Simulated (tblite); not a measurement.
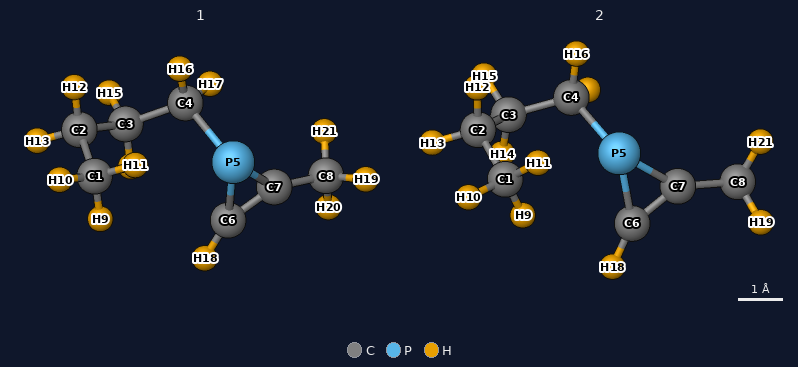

Two geometries of C7H13P, drawn at one scale. One is the start of a relaxation, the other its converged end. The picture is a ball-and-stick view, seen at a tilt.

The calculation used tblite, GFN2-xTB geometry optimisation, gas phase. 

Question: Which of the two is the end point?

Answer: Structure 1 is the relaxed one. The largest move after the best rigid fit is that of H21, 1.30 Å. Largest moves by element: H 1.30 Å, P 0.54 Å, C 0.50 Å. Some distances before and after: C4–P5 1.832 → 1.893 Å, C1–H10 1.139 → 1.088 Å, C7–C8 1.517 → 1.469 Å, C3–C4 1.485 → 1.527 Å. Among the angles between lasting bonds that change: C4–P5–C6 120.3° → 101.2°, C4–P5–C7 119.1° → 100.6°, C7–C8–H19 103.9° → 109.8°. Groups turn about C7–C8 by about 65°, C3–C4 by about 25°, C4–P5 by about 25°. After 165 geometry steps the energy has fallen by 99.2 kJ/mol.
